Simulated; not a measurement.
# YTlF: what a guessed cell relaxes into, part 2 of 3

Aim: relax a trial structure of YTlF and see where it ends.

DFT PBE, scalar-relativistic, plane waves, PAW. Earlier steps stand in the parts before.

### Step 3. Rough relaxation on the coarse mesh

input.yaml

```yaml
crystal:
  lattice:
    - [4.27864259, 0.0, 0.0]
    - [0.0, 4.27864259, 0.0]
    - [0.0, 0.0, 6.05091439]
  atoms:
    - { symbol: "Y", position: [0.5, 0.5, 0.5] }
    - { symbol: "Y", position: [0.0, 0.0, 0.5] }
    - { symbol: Tl, position: [0.0, 0.0, 0.0] }
    - { symbol: Tl, position: [0.5, 0.5, 0.0] }
    - { symbol: F, position: [0.5, 0.0, 0.75] }
    - { symbol: F, position: [0.0, 0.5, 0.25] }
basis:
  ecutwfc: 420
kpoints:
  mp_grid: { grid: [4, 4, 4] }
hamiltonian:
  xc: pbe
scf:
  occupations: { method: gaussian, width: 0.1 }
  lower_state_search: "off"
output:
  forces: true
  stress: true
  eigenvalues: true
relax:
  adjacent_minimum: "off"
  f_tol: 0.04
  max_steps: 70
  cell: { stress_tol: 0.4 }
```

Command:

```sh
$ dft run input.yaml --threads 1 --pin off --max-ram 2048MiB --backend cpu --events-out ev --progress --plain --runs-dir out
```

Log:

```text
Warning: RAYON_NUM_THREADS=1 ignored (pool sized by the plan → 1); use --threads N
Engine: dft, aarch64-unknown-linux-gnu
Pseudopotentials: kind: paw
Pseudopotential: Y, paw, valence charge 11, recommended cutoff 420 eV (normal), Y.paw
Pseudopotential: Tl, paw, valence charge 13, recommended cutoff 420 eV (normal), Tl.paw
Pseudopotential: F, paw, valence charge 7, recommended cutoff 420 eV (normal), F.paw
Functional definition: PBE
  parameter kappa = 0.804
  parameter beta = 0.06672455060314922
  exchange = pbe_x(kappa = kappa, mu = beta*pi^2/3)
  correlation = pbe_c(beta = beta)
Crystal: 6 atoms, lattice volume = 110.773 Å³
Basis set: ecut = 420 eV, 2173 PW (Γ), exchange–correlation on 60×60×90 points (8 copies of the dense FFT grid, shifted against one another)
Bands: 38, of which v1, the nominal top of the filled ones, is band 31 counted from 1 (30 counted from 0)
Symmetry: 16 space group operations
Space group: P4/nmm (ITA 129), of the structure as read, at distance tolerance 4.8e-5 Å
k-points: 18 of 64
Non-local potential: Y, projectors of the file, l = 0: 3, l = 1: 2, l = 2: 2, l = 3: 1
Non-local potential: Tl, projectors of the file, l = 0: 2, l = 1: 2, l = 2: 2, l = 3: 1
Non-local potential: F, projectors of the file, l = 0: 2, l = 1: 2, l = 2: 1
PAW form: soft (Blöchl's): semilocal exchange-correlation on the pseudo side does not see the compensation charge
PAW one-centre angular grid: Y, 590 points (default); XC on 64 Gauss nodes
PAW one-centre angular grid: Tl, 590 points (default); XC on 64 Gauss nodes
PAW one-centre angular grid: F, 110 points (default); XC on 64 Gauss nodes
Initial density: superposition of atomic densities (neutral atoms: chi_scale 0, normalization atom), corrected by the library's trained network
Initial wavefunctions: pseudopotential atomic-orbital guess
Functional: x = pbe(κ = 0.804, μ = 0.2195149727645171), c = pbe(β = 0.06672455060314922)
SCF iter   1: F=—  HF=-32200.773710 eV  |F-HF|=—  |Δ(HF+E_count)|=         —  Δρ=6.28e-3  dr2=1.51e-1  ethr=1.77e-3  ⟨swp⟩=5.5  Hψ=2679  notcnv=0
preconditioner: auto → Kerker (q_TF=auto, 2.477 Å⁻¹)  [metal: Δε(μ)=0.084 eV  Ē_g=14.490 eV  σ=0.100 eV  W_gap=0.43  n_scr=28 (ndim 8)  ℏωp=26.9 eV  f_vac=0.000  D(μ)=2.99/eV (n_scr^D=20)]
SCF iter   2: F=—  HF=-32200.758222 eV  |F-HF|=—  |Δ(HF+E_count)|=   1.55e-2  Δρ=3.57e-3  dr2=5.56e-2  ethr=2.44e-4  ⟨swp⟩=1.0  Hψ=828  notcnv=0
SCF iter   3: F=—  HF=-32200.749033 eV  |F-HF|=—  |Δ(HF+E_count)|=   9.19e-3  Δρ=5.50e-4  dr2=9.95e-4  ethr=8.97e-5  ⟨swp⟩=1.9  Hψ=704  notcnv=0  defer=1
SCF iter   4: F=—  HF=-32200.748848 eV  |F-HF|=—  |Δ(HF+E_count)|=   1.84e-4  Δρ=4.41e-4  dr2=1.47e-4  ethr=1.61e-6  ⟨swp⟩=2.1  Hψ=880  notcnv=0  defer=1
SCF iter   5: F=—  HF=-32200.748820 eV  |F-HF|=—  |Δ(HF+E_count)|=   2.86e-5  Δρ=1.49e-4  dr2=2.26e-5  ethr=2.38e-7  ⟨swp⟩=2.0  Hψ=1163  notcnv=0  defer=1
SCF iter   6: F=—  HF=-32200.748775 eV  |F-HF|=—  |Δ(HF+E_count)|=   4.50e-5  Δρ=2.67e-5  dr2=1.23e-6  ethr=3.64e-8  ⟨swp⟩=2.0  Hψ=852  notcnv=0  defer=3
SCF iter   7: F=-32200.748775 eV  HF=-32200.748775 eV  |F-HF|=3.36e-9  |Δ(HF+E_count)|=   7.10e-8  Δρ=7.38e-6  dr2=7.40e-8  ethr=1.61e-10  ⟨swp⟩=6.7  Hψ=3065  notcnv=0
SCF 1 converged in 7 iterations: F = -32200.748775 eV  dr2 = 7.40e-8
relax step   1: F+E_penalty+E_count = -32200.74877475 eV  Δ(F+E_penalty+E_count) = +0.000e0 eV  max|allowed force component| = 2.095e0 eV/Å  Δτ_max = 0.0000 Å  P = +17.800 GPa  Ω = 110.773 Å³  (7 SCF iters, dr2 threshold 1.00e-7 eV, accepted)
Crystal: 6 atoms, lattice volume = 127.415 Å³
Basis set: ecut = 420 eV, 2477 PW (Γ), exchange–correlation on 60×60×90 points (8 copies of the dense FFT grid, shifted against one another)
Initial density: handed on by an earlier stage of this run
Initial wavefunctions: those handed on with the density
SCF iter   1: F=—  HF=-32204.681668 eV  |F-HF|=—  |Δ(HF+E_count)|=         —  Δρ=5.14e-2  dr2=1.54e1  ethr=3.10e-3  ⟨swp⟩=7.9  Hψ=2617  notcnv=0
preconditioner: auto → Resta (q_TF=auto, 2.420 Å⁻¹)  ε∞=4.1  [insulator: Δε(μ)=0.113 eV  Ē_g=13.828 eV  σ=0.100 eV  W_gap=0.57  n_scr=28 (ndim 8)  ℏωp=24.2 eV  f_vac=0.000  D(μ)=3.77/eV (n_scr^D=28)  ε∞_Penn≈4.1]
SCF iter   2: F=—  HF=-32202.652126 eV  |F-HF|=—  |Δ(HF+E_count)|=    2.03e0  Δρ=2.46e-2  dr2=1.03e0  ethr=3.10e-3  ⟨swp⟩=3.0  Hψ=1186  notcnv=0  defer=26
preconditioner: auto → Kerker (q_TF=auto, 2.420 Å⁻¹)  [metal: Δε(μ)=0.075 eV  Ē_g=13.881 eV  σ=0.100 eV  W_gap=0.38  n_scr=28 (ndim 8)  ℏωp=25.0 eV  f_vac=0.000  D(μ)=4.09/eV (n_scr^D=28)]
SCF iter   3: F=—  HF=-32202.454836 eV  |F-HF|=—  |Δ(HF+E_count)|=   1.97e-1  Δρ=1.06e-2  dr2=1.81e-1  ethr=1.66e-3  ⟨swp⟩=2.2  Hψ=950  notcnv=0  defer=27
SCF iter   4: F=—  HF=-32202.400722 eV  |F-HF|=—  |Δ(HF+E_count)|=   5.41e-2  Δρ=6.57e-3  dr2=3.64e-2  ethr=2.92e-4  ⟨swp⟩=2.1  Hψ=940  notcnv=0  defer=25
SCF iter   5: F=—  HF=-32202.391376 eV  |F-HF|=—  |Δ(HF+E_count)|=   9.35e-3  Δρ=1.91e-3  dr2=1.14e-2  ethr=5.88e-5  ⟨swp⟩=2.3  Hψ=1256  notcnv=0  defer=23
SCF iter   6: F=—  HF=-32202.389883 eV  |F-HF|=—  |Δ(HF+E_count)|=   1.49e-3  Δρ=5.51e-4  dr2=1.48e-3  ethr=1.84e-5  ⟨swp⟩=1.9  Hψ=802  notcnv=0  defer=23
SCF iter   7: F=—  HF=-32202.389721 eV  |F-HF|=—  |Δ(HF+E_count)|=   1.62e-4  Δρ=1.53e-4  dr2=1.13e-4  ethr=2.39e-6  ⟨swp⟩=1.8  Hψ=728  notcnv=0  defer=21
SCF iter   8: F=—  HF=-32202.390130 eV  |F-HF|=—  |Δ(HF+E_count)|=   4.09e-4  Δρ=3.61e-5  dr2=2.55e-6  ethr=1.83e-7  ⟨swp⟩=2.0  Hψ=748  notcnv=0  defer=21
SCF iter   9: F=-32202.390130 eV  HF=-32202.390130 eV  |F-HF|=7.04e-8  |Δ(HF+E_count)|=   1.14e-8  Δρ=1.09e-5  dr2=2.20e-7  ethr=9.68e-10  ⟨swp⟩=8.6  Hψ=2816  notcnv=0
SCF 2 converged in 9 iterations: F = -32202.390130 eV  dr2 = 2.20e-7
relax step   2: F+E_penalty+E_count = -32202.39013000 eV  Δ(F+E_penalty+E_count) = -1.641e0 eV  max|allowed force component| = 1.306e0 eV/Å  Δτ_max = 0.1806 Å  P = +4.257 GPa  Ω = 127.415 Å³  energy of the carried Pulay correction = -2.389e-2 eV  (9 SCF iters, dr2 threshold 6.00e-7 eV, accepted)
Crystal: 6 atoms, lattice volume = 134.479 Å³
Basis set: ecut = 420 eV, 2653 PW (Γ), exchange–correlation on 60×60×90 points (8 copies of the dense FFT grid, shifted against one another)
SCF iter   1: F=—  HF=-32204.746922 eV  |F-HF|=—  |Δ(HF+E_count)|=         —  Δρ=4.77e-2  dr2=1.10e1  ethr=3.10e-3  ⟨swp⟩=7.7  Hψ=2875  notcnv=0
preconditioner: auto → Resta (q_TF=auto, 2.398 Å⁻¹)  ε∞=4.0  [insulator: Δε(μ)=0.141 eV  Ē_g=13.567 eV  σ=0.100 eV  W_gap=0.58  n_scr=36 (ndim 8)  ℏωp=23.5 eV  f_vac=0.000  D(μ)=5.94/eV (n_scr^D=48)  ε∞_Penn≈4.0]
SCF iter   2: F=—  HF=-32203.149770 eV  |F-HF|=—  |Δ(HF+E_count)|=    1.60e0  Δρ=1.59e-2  dr2=6.86e-1  ethr=3.10e-3  ⟨swp⟩=2.3  Hψ=1120  notcnv=0  defer=27
preconditioner: auto → Kerker (q_TF=auto, 2.398 Å⁻¹)  [metal: Δε(μ)=0.013 eV  Ē_g=9.903 eV  σ=0.100 eV  W_gap=0.07  n_scr=36 (ndim 8)  ℏωp=20.8 eV  f_vac=0.000  D(μ)=8.10/eV (n_scr^D=90)]
SCF iter   3: F=—  HF=-32203.024133 eV  |F-HF|=—  |Δ(HF+E_count)|=   1.26e-1  Δρ=5.47e-3  dr2=3.70e-2  ethr=1.11e-3  ⟨swp⟩=2.2  Hψ=970  notcnv=0  defer=27
SCF iter   4: F=—  HF=-32203.021634 eV  |F-HF|=—  |Δ(HF+E_count)|=   2.50e-3  Δρ=1.16e-3  dr2=2.24e-3  ethr=5.97e-5  ⟨swp⟩=2.0  Hψ=873  notcnv=0  defer=27
SCF iter   5: F=—  HF=-32203.021633 eV  |F-HF|=—  |Δ(HF+E_count)|=   1.45e-6  Δρ=4.83e-4  dr2=4.69e-4  ethr=3.61e-6  ⟨swp⟩=2.0  Hψ=1186  notcnv=0  defer=27
SCF iter   6: F=—  HF=-32203.022317 eV  |F-HF|=—  |Δ(HF+E_count)|=   6.84e-4  Δρ=2.20e-4  dr2=5.71e-5  ethr=7.56e-7  ⟨swp⟩=2.0  Hψ=839  notcnv=0  defer=27
SCF iter   7: F=—  HF=-32203.022308 eV  |F-HF|=—  |Δ(HF+E_count)|=   8.78e-6  Δρ=6.33e-5  dr2=9.20e-6  ethr=9.21e-8  ⟨swp⟩=2.1  Hψ=1143  notcnv=0  defer=27
SCF iter   8: F=—  HF=-32203.022307 eV  |F-HF|=—  |Δ(HF+E_count)|=   6.54e-7  Δρ=1.76e-5  dr2=6.50e-7  ethr=1.48e-8  ⟨swp⟩=2.0  Hψ=837  notcnv=0  defer=27
SCF iter   9: F=-32203.022307 eV  HF=-32203.022307 eV  |F-HF|=3.20e-9  |Δ(HF+E_count)|=   2.41e-8  Δρ=5.39e-6  dr2=4.85e-8  ethr=9.68e-10  ⟨swp⟩=8.3  Hψ=2402  notcnv=0
SCF 3 converged in 9 iterations: F = -32203.022307 eV  dr2 = 4.85e-8
relax step   3: F+E_penalty+E_count = -32203.02230721 eV  Δ(F+E_penalty+E_count) = -6.322e-1 eV  max|allowed force component| = 1.343e0 eV/Å  Δτ_max = 0.1950 Å  P = +0.830 GPa  Ω = 134.479 Å³  energy of the carried Pulay correction = -3.305e-2 eV  (9 SCF iters, dr2 threshold 6.00e-7 eV, accepted)
[... from here on, the SCF cycles and remarks between the steps are left out ...]
relax step   4: F+E_penalty+E_count = -32203.66936810 eV  Δ(F+E_penalty+E_count) = -6.471e-1 eV  max|allowed force component| = 1.733e0 eV/Å  Δτ_max = 0.1951 Å  P = +0.238 GPa  Ω = 135.860 Å³  energy of the carried Pulay correction = -3.478e-2 eV  (8 SCF iters, dr2 threshold 6.00e-7 eV, accepted)
relax step   5: F+E_penalty+E_count = -32204.41064187 eV  Δ(F+E_penalty+E_count) = -7.413e-1 eV  max|allowed force component| = 1.646e0 eV/Å  Δτ_max = 0.1951 Å  P = -0.149 GPa  Ω = 136.569 Å³  energy of the carried Pulay correction = -3.567e-2 eV  (9 SCF iters, dr2 threshold 6.00e-7 eV, accepted)
relax step   6: F+E_penalty+E_count = -32204.98908479 eV  Δ(F+E_penalty+E_count) = -5.784e-1 eV  max|allowed force component| = 1.092e0 eV/Å  Δτ_max = 0.1949 Å  P = +0.519 GPa  Ω = 136.371 Å³  energy of the carried Pulay correction = -3.542e-2 eV  (8 SCF iters, dr2 threshold 6.00e-7 eV, accepted)
relax step   7: F+E_penalty+E_count = -32205.28808926 eV  Δ(F+E_penalty+E_count) = -2.990e-1 eV  max|allowed force component| = 7.166e-1 eV/Å  Δτ_max = 0.2000 Å  P = -3.014 GPa  Ω = 144.530 Å³  energy of the carried Pulay correction = -4.523e-2 eV  (8 SCF iters, dr2 threshold 6.00e-7 eV, accepted)
relax step   8: F+E_penalty+E_count = -32205.55140135 eV  Δ(F+E_penalty+E_count) = -2.633e-1 eV  max|allowed force component| = 3.265e-1 eV/Å  Δτ_max = 0.1949 Å  P = -1.017 GPa  Ω = 140.757 Å³  energy of the carried Pulay correction = -4.077e-2 eV  (9 SCF iters, dr2 threshold 6.00e-7 eV, accepted)
relax step   9: F+E_penalty+E_count = -32205.61366013 eV  Δ(F+E_penalty+E_count) = -6.226e-2 eV  max|allowed force component| = 1.877e-2 eV/Å  Δτ_max = 0.1661 Å  P = +0.022 GPa  Ω = 138.751 Å³  energy of the carried Pulay correction = -3.835e-2 eV  (8 SCF iters, dr2 threshold 6.00e-7 eV, accepted)
relax step  10: F+E_penalty+E_count = -32205.76666056 eV  Δ(F+E_penalty+E_count) = -1.530e-1 eV  max|allowed force component| = 1.882e-2 eV/Å  Δτ_max = 0.0000 Å  P = +1.591 GPa  Ω = 138.751 Å³  stress off target by 1.73e0 GPa  SCF on the basis re-selected at this cell (its energy is not comparable with the rows above)  (7 SCF iters)
relax step  11: F+E_penalty+E_count = -32205.78074701 eV  Δ(F+E_penalty+E_count) = -1.409e-2 eV  max|allowed force component| = 1.668e-3 eV/Å  Δτ_max = 0.0096 Å  P = +0.234 GPa  Ω = 142.130 Å³  energy of the carried Pulay correction = -4.367e-3 eV  (7 SCF iters, dr2 threshold 6.00e-7 eV, accepted)
relax step  12: F+E_penalty+E_count = -32205.78520982 eV  Δ(F+E_penalty+E_count) = -4.463e-3 eV  max|allowed force component| = 1.825e-3 eV/Å  Δτ_max = 0.0000 Å  P = +0.249 GPa  Ω = 142.130 Å³  stress off target by 4.09e-1 GPa  SCF on the basis re-selected at this cell (its energy is not comparable with the rows above)  (6 SCF iters)
relax step  13: F+E_penalty+E_count = -32205.78549466 eV  Δ(F+E_penalty+E_count) = -2.848e-4 eV  max|allowed force component| = 2.161e-3 eV/Å  Δτ_max = 0.0019 Å  P = +0.008 GPa  Ω = 142.712 Å³  energy of the carried Pulay correction = -6.331e-4 eV  (5 SCF iters, dr2 threshold 4.18e-7 eV, accepted)
iter 1 solved again at ethr=2.52e-8 eV; its pass at ethr=3.10e-3 eV (dr2=1.56e-5 eV) is discarded
SCF iter   1: F=—  HF=-32205.784721 eV  |F-HF|=—  |Δ(HF+E_count)|=         —  Δρ=3.82e-5  dr2=7.53e-7  ethr=2.52e-8  ⟨swp⟩=3.6  Hψ=4443  notcnv=0
preconditioner: auto → Kerker (q_TF=auto, 2.374 Å⁻¹)  [metal: Δε(μ)=0.013 eV  Ē_g=10.063 eV  σ=0.100 eV  W_gap=0.08  n_scr=28 (ndim 8)  ℏωp=20.1 eV  f_vac=0.000  D(μ)=4.90/eV (n_scr^D=36)]
SCF iter   2: F=—  HF=-32205.786130 eV  |F-HF|=—  |Δ(HF+E_count)|=   1.41e-3  Δρ=3.19e-5  dr2=5.60e-7  ethr=1.21e-9  ⟨swp⟩=3.1  Hψ=1519  notcnv=0
SCF iter   3: F=—  HF=-32205.786131 eV  |F-HF|=—  |Δ(HF+E_count)|=   8.24e-7  Δρ=1.52e-5  dr2=1.32e-7  ethr=9.04e-10  ⟨swp⟩=2.0  Hψ=957  notcnv=0
SCF iter   4: F=—  HF=-32205.786132 eV  |F-HF|=—  |Δ(HF+E_count)|=   8.58e-7  Δρ=5.30e-6  dr2=3.97e-8  ethr=2.12e-10  ⟨swp⟩=2.0  Hψ=1190  notcnv=0
SCF iter   5: F=—  HF=-32205.786132 eV  |F-HF|=—  |Δ(HF+E_count)|=   3.86e-9  Δρ=2.20e-6  dr2=6.18e-9  ethr=6.41e-11  ⟨swp⟩=2.0  Hψ=852  notcnv=0
SCF iter   6: F=-32205.786132 eV  HF=-32205.786132 eV  |F-HF|=3.64e-12  |Δ(HF+E_count)|=   2.00e-9  Δρ=4.96e-7  dr2=2.25e-10  ethr=6.19e-12  ⟨swp⟩=4.3  Hψ=2122  notcnv=0
SCF 14 converged in 6 iterations: F = -32205.786132 eV  dr2 = 2.25e-10
relax step  14: F+E_penalty+E_count = -32205.78613176 eV  Δ(F+E_penalty+E_count) = -6.371e-4 eV  max|allowed force component| = 2.233e-3 eV/Å  Δτ_max = 0.0000 Å  P = +0.010 GPa  Ω = 142.712 Å³  stress off target by 2.11e-2 GPa  SCF on the basis re-selected at this cell (its energy is not comparable with the rows above)  (6 SCF iters)
basis re-selected at this cell: Δ(F+E_penalty+E_count) = -6.371e-4 eV, ΔP = +0.002 GPa vs the last step (what re-selecting the basis moved, of the pressure what is left beyond the Pulay correction that the steps carried, after the strain that the cell walked since its last selection, with what the two solves' SCF thresholds leave and, on support functions, any second-order correction that the steps lacked; it is no measure of the basis error at this ecutwfc). This SCF's stress stands 2.11e-2 GPa from its target on what of the cell is left free (relax.cell.stress_tol is 4.00e-1 GPa) and its largest allowed force component is 2.23e-3 eV/Å (relax.f_tol is 4.00e-2 eV/Å): within both
SCF converged after 6 iterations
Free energy (F): -32205.786132 eV
Harris-Foulkes:  -32205.786132 eV  (|F-HF|=3.64e-12)
Internal energy: -32205.761608 eV  (E = F + TS)
E sigma→0 (E₀):  -32205.773870 eV
Entropy (-TS):   -0.024524 eV (-4.087 meV/atom)
Fermi energy:    9.415290 eV
--- Per-component energies (eV) ---
  E_band       = -333.053773
  E_kinetic    = 1693.735842
  E_local      = -4557.133579  (includes V_loc(G=0)·N_el)
  E_nonlocal   = 880.303828
  E_hartree    = 1661.805274
  E_xc         = -967.387608
  E_vxc        = -886.986040  (∫ρ·V_xc dr)
  E_paw        = -26381.671723  (= ΣΔE_a)
  E_vpaw       = -786.588875  (= ΣTr[D̂ρ^β])
  E_aug_tail   = 0.004202  (compensation charges beyond the density's cutoff)
  E_ewald      = -4535.417844
  E_smearing   = -0.024524  (= −TS)
  E_closure    = -0.000000  (closes the sum)
  Σ components = -32205.786132   (vs F -32205.786132, Δ=0.00e0)
--- Forces (eV/Å), atoms counted from 1 ---
  atom   1  Y     -0.00000000     0.00000000    -0.00000000
  atom   2  Y      0.00000000     0.00000000     0.00000000
  atom   3  Tl     0.00000000     0.00000000     0.00000000
  atom   4  Tl    -0.00000000     0.00000000    -0.00000000
  atom   5  F      0.00000000     0.00000000     0.00223264
  atom   6  F     -0.00000000     0.00000000    -0.00223264
  max |Σ_I F_I| component: 1.69e-21 eV/Å
--- Stress (GPa, compression-positive) ---
        0.004523      -0.000000      -0.000000
       -0.000000       0.004523      -0.000000
       -0.000000      -0.000000       0.021081
  P = ⅓ Tr σ = 0.0100 GPa (0.100 kbar)
--- Band table (eV; the first three rows and the last of 18) ---
  k-point 0: bands = ["-34.3753", "-34.2624", "-17.2641", "-17.2386", "-14.7466", "-14.7466", "-14.3030", "-14.2238", "-14.2238", "-14.1762", "-2.1129", "-1.9908", "-1.9167", "-1.8085", "-1.8085", "-1.7008", "-1.5899", "-1.5899", "-1.4553", "-1.2459", "1.3272", "1.3272", "1.4269", "1.4269", "1.4897", "1.6683", "1.8565", "5.9451", "8.1096", "8.7060", "9.7065", "9.7065", "9.9552", "9.9552", "10.1866", "11.8419", "11.9931", "12.2879"]
  k-point 1: bands = ["-34.3752", "-34.2624", "-17.2641", "-17.2385", "-14.7467", "-14.7467", "-14.3074", "-14.2238", "-14.2238", "-14.1801", "-2.1127", "-1.9656", "-1.9178", "-1.8042", "-1.8042", "-1.6650", "-1.5877", "-1.5877", "-1.4553", "-1.2459", "1.2971", "1.3296", "1.3296", "1.4273", "1.4273", "1.8586", "2.0611", "6.1454", "7.4641", "8.1066", "8.9044", "8.9044", "10.5223", "10.7795", "11.1231", "11.1231", "11.8693", "12.1438"]
  k-point 2: bands = ["-34.3752", "-34.2623", "-17.2641", "-17.2385", "-14.7468", "-14.7468", "-14.3117", "-14.2239", "-14.2239", "-14.1840", "-2.1126", "-1.9408", "-1.9190", "-1.7998", "-1.7998", "-1.6290", "-1.5855", "-1.5855", "-1.4553", "-1.2459", "1.2216", "1.3319", "1.3319", "1.4277", "1.4277", "1.8606", "2.3823", "6.4129", "6.6121", "8.1035", "8.5772", "8.5772", "9.7217", "10.5773", "11.8976", "11.9865", "11.9865", "12.0156"]
  k-point 17: bands = ["-34.3138", "-34.3138", "-17.8819", "-17.8819", "-14.2420", "-14.2420", "-14.1139", "-14.1139", "-13.7695", "-13.7695", "-1.9741", "-1.9741", "-1.8397", "-1.8397", "-1.6396", "-1.6396", "-1.5635", "-1.5635", "-1.5467", "-1.5467", "0.1111", "0.1111", "0.5292", "0.5292", "1.5153", "1.5153", "4.1517", "4.1517", "7.7491", "7.7491", "8.3740", "8.3740", "11.1392", "11.1392", "11.4749", "11.4749", "12.5392", "12.5392"]
--- Relaxed structure (11 steps of the walk, 11 accepted, 3 SCFs on fresh bases) ---
  F+E_penalty+E_count = -32205.78613176 eV   max|allowed force component| = 2.233e-3 eV/Å   (the final SCF, on the basis selected at the relaxed cell)
  cell:  # Å, volume = 142.7124 Å³
    - [4.756524391023816, 2.530817563568692e-33, 8.906458492325389e-35]
    - [6.4342819412763364e-34, 4.756524391023816, 1.072380323546056e-35]
    - [-8.44650669980047e-34, 1.5165748002563791e-35, 6.307862242974945]
  atoms:
    - { symbol: Y, position: [0.5, 0.5, 0.5] }
    - { symbol: Y, position: [-5.442821710156025e-34, 5.119601587503259e-35, 0.5] }
    - { symbol: Tl, position: [-4.198569971579319e-33, -5.992893672835811e-35, 7.645008623682555e-19] }
    - { symbol: Tl, position: [0.5, 0.5, 7.645008623682551e-19] }
    - { symbol: F, position: [0.5, 3.3700869064847024e-36, 0.49983220401946277] }
    - { symbol: F, position: [5.65972055422823e-33, 0.5, 0.5001677959805373] }
```

Wall time 2.3 min (1 thread of Arm Neoverse N1, shared host); peak memory 0.42 GiB.

Relaxation path:

| step | E - E(step 1) (eV/cell) | largest force component (eV/Å) | pressure (GPa) | volume (Å³) |
| --- | --- | --- | --- | --- |
| 1 | 0.0000 | 2.0952 | 17.80 | 110.77 |
| 2 | -1.6414 | 1.3061 | 4.26 | 127.42 |
| 3 | -2.2735 | 1.3434 | 0.83 | 134.48 |
| 4 | -2.9206 | 1.7334 | 0.24 | 135.86 |
| 5 | -3.6619 | 1.6463 | -0.15 | 136.57 |
| 6 | -4.2403 | 1.0917 | 0.52 | 136.37 |
| 7 | -4.5393 | 0.7166 | -3.01 | 144.53 |
| 8 | -4.8026 | 0.3265 | -1.02 | 140.76 |
| 9 | -4.8649 | 0.0188 | 0.02 | 138.75 |
| 10 | -5.0179 | 0.0188 | 1.59 | 138.75 |
| 11 | -5.0320 | 0.0017 | 0.23 | 142.13 |
| 12 | -5.0364 | 0.0018 | 0.25 | 142.13 |
| 13 | -5.0367 | 0.0022 | 0.01 | 142.71 |
| 14 | -5.0374 | 0.0022 | 0.01 | 142.71 |

Step 1 is the start. Steps 10, 12, 14 each repeat the geometry before them on a plane-wave basis chosen anew, so the energy can jump there without any move.

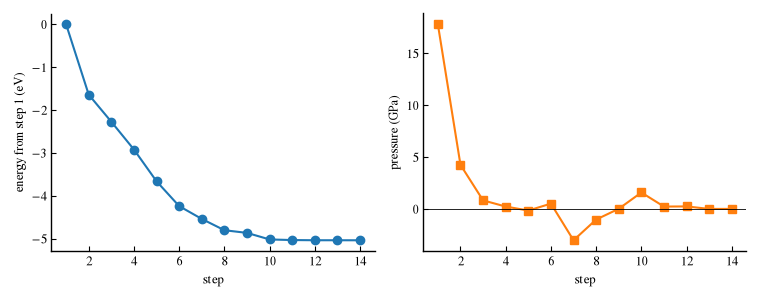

Energy and pressure along the relaxation.

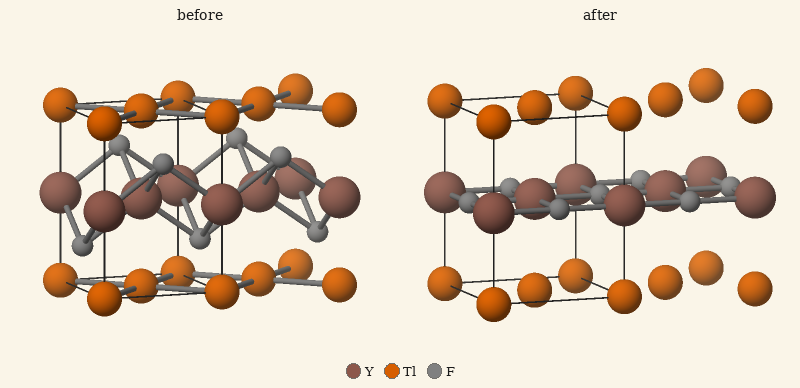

The structure before (left) and after (right) the relaxation, drawn at the same scale.

|  | before | after | change |
| --- | --- | --- | --- |
| a (Å) | 4.279 | 4.757 | +11.2 % |
| b (Å) | 4.279 | 4.757 | +11.2 % |
| c (Å) | 6.051 | 6.308 | +4.2 % |
| volume (Å³/atom) | 18.46 | 23.79 | +28.8 % |
| shortest distance (Å) | 2.620 | 2.378 | -9.2 % |
| space group (0.01 Å) | P4/nmm | P4/mmm | changed |

Forces and stress were held to the start's 16 operations: a distortion of lower symmetry was not tested.

(Part 2 of 3 ends here.)
